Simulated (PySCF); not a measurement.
**C₃H₈BBrSi: density, localisation and related maps**

```json
{"atom": "B", "x (Å)": "2.7959", "y (Å)": "0.4422", "z (Å)": "0.2417"}
{"atom": "C", "x (Å)": "1.3976", "y (Å)": "0.1334", "z (Å)": "0.7830"}
{"atom": "C", "x (Å)": "0.3928", "y (Å)": "-0.5245", "z (Å)": "0.1822"}
{"atom": "Br", "x (Å)": "0.5669", "y (Å)": "-1.1875", "z (Å)": "-1.6012"}
{"atom": "C", "x (Å)": "-0.9460", "y (Å)": "-0.7660", "z (Å)": "0.7502"}
{"atom": "Si", "x (Å)": "-2.2310", "y (Å)": "0.4747", "z (Å)": "0.0310"}
{"atom": "H", "x (Å)": "3.1253", "y (Å)": "0.0989", "z (Å)": "-0.8258"}
{"atom": "H", "x (Å)": "3.5480", "y (Å)": "1.0290", "z (Å)": "0.9196"}
{"atom": "H", "x (Å)": "1.1486", "y (Å)": "0.4587", "z (Å)": "1.7906"}
{"atom": "H", "x (Å)": "-0.9113", "y (Å)": "-0.6608", "z (Å)": "1.8354"}
{"atom": "H", "x (Å)": "-1.2871", "y (Å)": "-1.7754", "z (Å)": "0.5172"}
{"atom": "H", "x (Å)": "-2.3932", "y (Å)": "0.2203", "z (Å)": "-1.3968"}
{"atom": "H", "x (Å)": "-1.7318", "y (Å)": "1.8285", "z (Å)": "0.2727"}
{"atom": "H", "x (Å)": "-3.4755", "y (Å)": "0.2281", "z (Å)": "0.7581"}
```

Geometry: GFN2-xTB.

Computed with PBE0/def2-SVPD, SCF density, gas phase in PySCF.

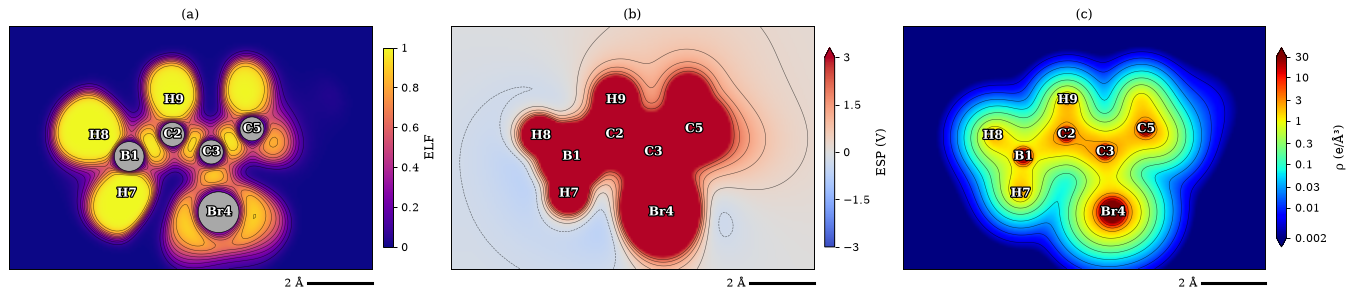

Figure 1. (a) electron localisation function; (b) electrostatic potential; (c) total electron density on the plane of atoms Br4, C3 and C5. Grey discs cover the atomic cores in the ELF map.

> What do the fields say about this system?

The plane passes through B, C, Br and H nuclei. C–C (1.34 Å): ρ at the midpoint is about 2.3 e/Å³; the ELF peaks at about 0.95 between the atoms (a multiple bond). C–B (1.53 Å): ρ is about 1.5 e/Å³ halfway; the ELF peaks at about 0.95 between the atoms (localised, covalent bonding). C–Br (1.91 Å): the density is about 1.1 e/Å³ at the midpoint; the ELF peaks at about 0.90 between the atoms, as expected for a shared electron pair. C–H (1.09 Å): ρ at the midpoint is about 1.9 e/Å³; the ELF climbs to about 1 towards the hydrogen, as it does in any bond to H (an ordinary covalent bond to hydrogen). C–C (1.47 Å): ρ at the midpoint is about 1.8 e/Å³; the ELF peaks at about 0.95 between the atoms, as expected for a covalent bond. The ELF also peaks beside Br4, away from the bonds: lone-pair regions. In this plane, outside the dense part of the molecule, the potential is most negative (−0.6 V) near H7.

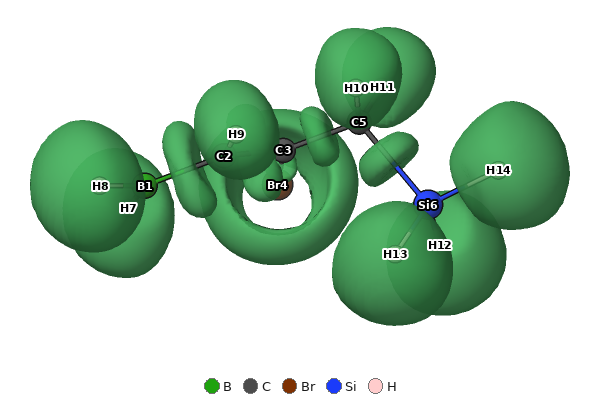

Figure 2. Isosurface of the electron localisation function at 0.8 (green), seen from one side. Core shells and regions of very low density are left out.

> What do the ELF domains correspond to?

The surface consists of one region between bonded Br–C atoms (shared pairs), one region between bonded B–C atoms (shared pairs), two regions between bonded C–C atoms (shared pairs), one region between bonded C–Si atoms (shared pairs), eight regions around hydrogen nuclei and one ring or bowl of non-bonding electrons around Br.

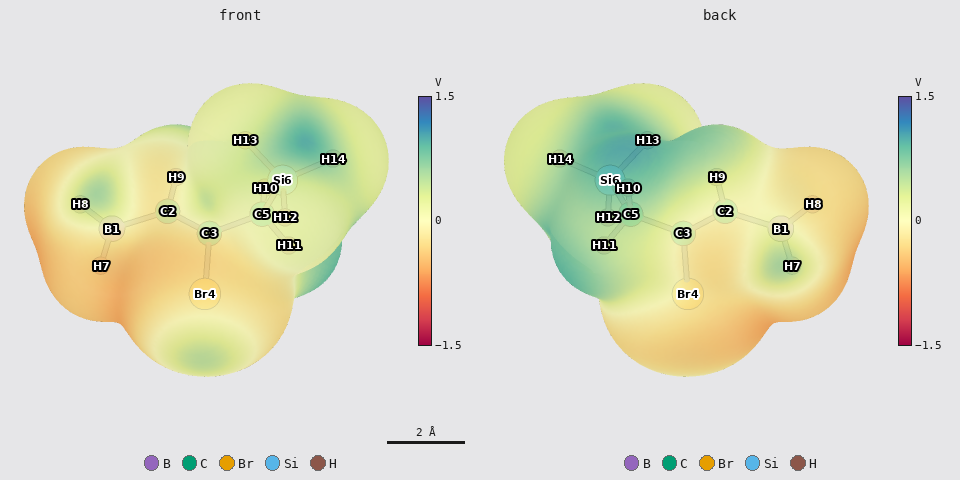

Figure 3. The electrostatic potential painted on the density surface at 0.001 e/bohr³, seen from the front and from behind; the colour scale runs from red (negative) to blue (positive).

> Where is the surface potential most negative and most positive?

The most negative region (about −0.6 V, or −14 kcal/mol for a unit charge) lies over Br4 and H7, the most positive (about +1.0 V, or +23 kcal/mol for a unit charge) over Si6 and H10. Br4 shows a σ-hole: about +0.5 V, or +12 kcal/mol for a unit charge at the tip opposite its bond, against about −0.3 V, or −7 kcal/mol for a unit charge on its flanks.

> How polar is the molecule by this calculation?

Its dipole moment is 2.48 D.

Run time: the TDDFT PBE0/def2-SVPD run behind this (14 atoms in its input) needed 77 s of wall time on one thread of Arm Neoverse N1, with a peak memory of 0.88 GiB. The host was shared with other jobs.
